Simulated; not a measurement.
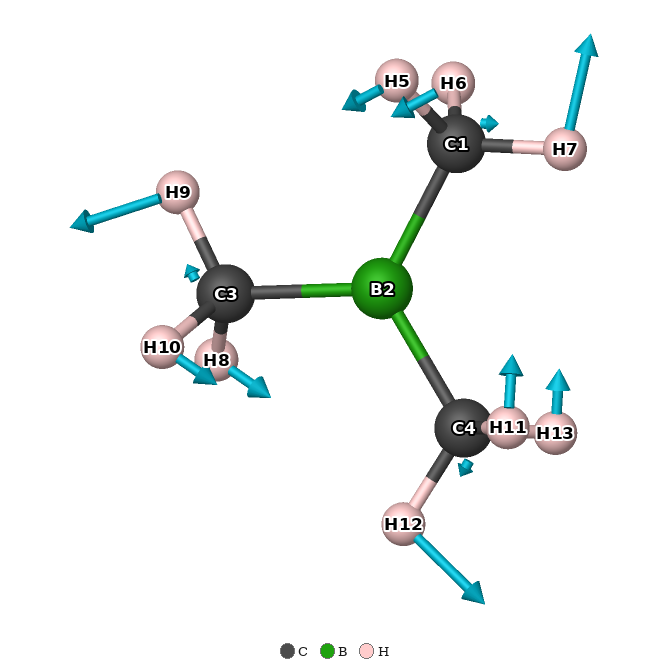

The arrows show one normal mode. Harmonic vibrations computed with RKS PBE0-D4/def2-TZVP at a stationary point of the same level. It is a saddle point of order 2.

Q: Describe the motion.

A: Mostly B–C–H bending.

Q: At what wavenumber does it lie?

A: 821 cm⁻¹; it is mode 10 of 33 counted from the lowest.

Run time: the PBE0-D4/def2-TZVP vibrational analysis behind this took 50 s of wall time on one NVIDIA H100 GPU, with 4 threads of AMD EPYC 7R13. Shared host and GPU; development build.
